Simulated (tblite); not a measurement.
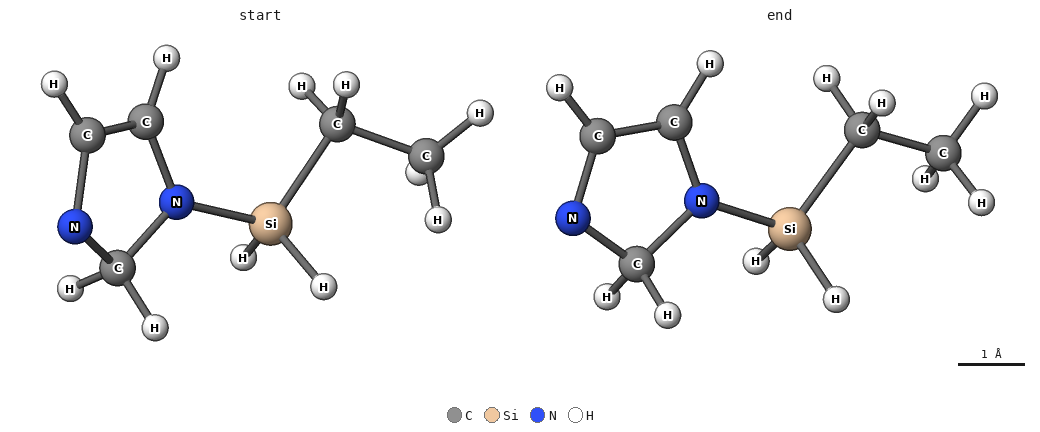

The structure of C5H11N2Si (multiplicity 2) before (left) and after (right) a relaxation, at one scale.

A ball-and-stick model, seen at a tilt.

Method: GFN2-xTB geometry optimisation, gas phase (tblite). 

**Describe what moved and what it gained.**

After 82 geometry steps the energy has fallen by 1.013 eV. The atom that moves furthest after the best rigid fit is an H atom (0.65 Å). Largest moves by element: H 0.65 Å, N 0.52 Å, C 0.22 Å, Si 0.14 Å. Among the contacts that change: C–N 1.429 → 1.316 Å, C–C 1.303 → 1.386 Å, N–Si 1.800 → 1.731 Å, C–N 1.418 → 1.366 Å. Bond angles that change, for instance: H–C–H 116.0° → 108.3°, C–C–H 124.7° → 130.2°, C–C–Si 106.0° → 111.2°. Among other motions, torsion angles change about C–C by about 30°. The run took 0.5 s on 1 thread of Arm Neoverse V2, with other jobs on the host.
